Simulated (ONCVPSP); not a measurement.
## Sn: pseudopotential generation

System: tin (Sn, Z = 50), core [Kr], reference valence 4d10 5s2 5p1 (an ion of charge +1), valence charge 14.
Method: ONCV potential, PBE, scalar-relativistic, made with ONCVPSP 4.0.1.

**The input**
```
# ATOM AND REFERENCE CONFIGURATION
# atsym  z   nc   nv     iexc    psfile
  Sn 50.00    8    3        4      upf
#
#   n    l    f
    1    0    2.00
    2    0    2.00
    2    1    6.00
    3    0    2.00
    3    1    6.00
    3    2   10.00
    4    0    2.00
    4    1    6.00
    4    2   10.00
    5    0    2.00
    5    1    1.00
#
# PSEUDOPOTENTIAL AND OPTIMIZATION
# lmax
    2
#
#   l,   rc,      ep,       ncon, nbas, qcut
    0    2.15    0.00    4    7    3.90
    1    2.60    0.00    4    7    3.40
    2    1.50    0.00    3    7   12.20
#
# LOCAL POTENTIAL
# lloc, lpopt,  rc(5),   dvloc0
    4    4    1.35    0.00
#
# VANDERBILT-KLEINMAN-BYLANDER PROJECTORs
# l, nproj, debl
    0    3    2.30
    1    1    3.60
    2    2    1.80
#
# MODEL CORE CHARGE
# icmod, fcfact, rcfact
    3    2.75    1.50
#
# LOG DERIVATIVE ANALYSIS
# epsh1, epsh2, depsh
   -3.00    5.00    0.02
#
# OUTPUT GRID
# rlmax, drl
    6.00    0.01
#
# TEST CONFIGURATIONS
# ncnf
    4
# nvcnf
#   n    l    f
    3
    4    2   10.00
    5    0    2.00
    5    1    2.00
#
    3
    4    2   10.00
    5    0    2.00
    5    1    0.00
#
    3
    4    2   10.00
    5    0    1.00
    5    1    0.00
#
    3
    4    2   10.00
    5    0    0.00
    5    1    4.00
#
```

Launched with:
```bash
oncvpsp.x < Sn.dat > Sn.out
```

**Output (extracts)**
```
ONCVPSP  (Optimized Norm-Conservinng Vanderbilt PSeudopotential)
scalar-relativistic version 4.0.1

#   n    l    f        energy (Ha)
    1    0    2.00    -1.0665507E+03
    2    0    2.00    -1.6126054E+02
    2    1    6.00    -1.4479126E+02
    3    0    2.00    -3.1356500E+01
    3    1    6.00    -2.5974974E+01
    3    2   10.00    -1.7692133E+01
    4    0    2.00    -5.2154619E+00
    4    1    6.00    -3.5900451E+00
    4    2   10.00    -1.2423470E+00
    5    0    2.00    -6.5457098E-01
    5    1    1.00    -3.7688501E-01

Reference configufation results
  iterations    25
  all-electron total energy (Ha)   -6.17694963D+03

Begin loop to  construct optimized pseudo wave functions
and semi-local pseudopoentials for all angular momenta

   Wellstate for l =  0  n =  7
     eigenvalue =   1.6454
     asymptotic potential =   2.1454
     half-point radius =  4.0096

   Wellstate for l =  0  n =  8
     eigenvalue =   3.9454
     asymptotic potential =   4.4454
     half-point radius =  3.7573

Calculating optimized projector #   1

 for l=   0

    Fraction of norm inside rc  0.468723
    Optimizing pswf for qcut=   3.91 a_B^-1,  ecut=   7.62 Ha
    Residual kinetic energy error=  2.16D-04 Ha
 ERROR pspot:  first pseudo wave function has node,          program will stop
 ERROR pspot: try changing psp parameters for this l
```

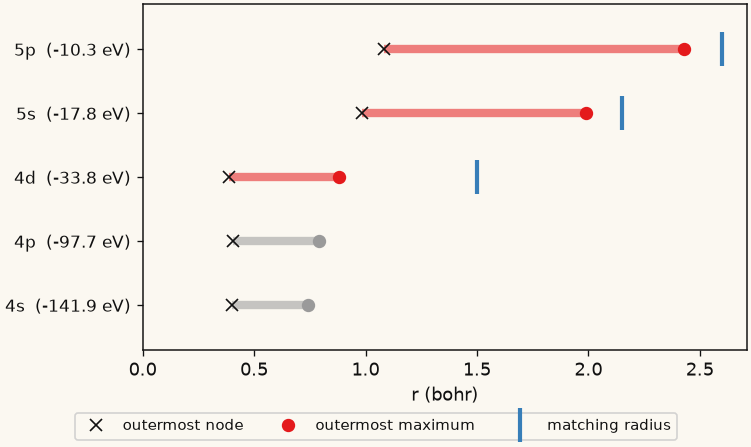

Figure 1. Outer shells of the all-electron reference atom: each bar runs from the outermost node (or the nucleus) to the outermost maximum of u(r); the tick is the radius chosen for the pseudo-wave. Shells without a tick have no pseudo-wave of their own. Levels, nodes and maxima are from ld1.x, scalar-relativistic.

- Radii against the shells: 4d: 1.50 bohr, outside the maximum; 5s: 2.15 bohr, outside the maximum; 5p: 2.60 bohr, outside the maximum.

**What the run reported**

- outcome: ended with an error
- hardware: 1 CPU thread, shared host

**Diagnosis**

The generator stopped with the message “ERROR pspot: first pseudo wave function has node, program will stop”. In words: the optimised pseudo-wave of the first projector has a node, so the radial equation cannot be inverted for a potential. It was at work on the s channel when it stopped.

Cost: the ONCVPSP run behind this lasted 0.41 s of wall time on one thread (processor not recorded).
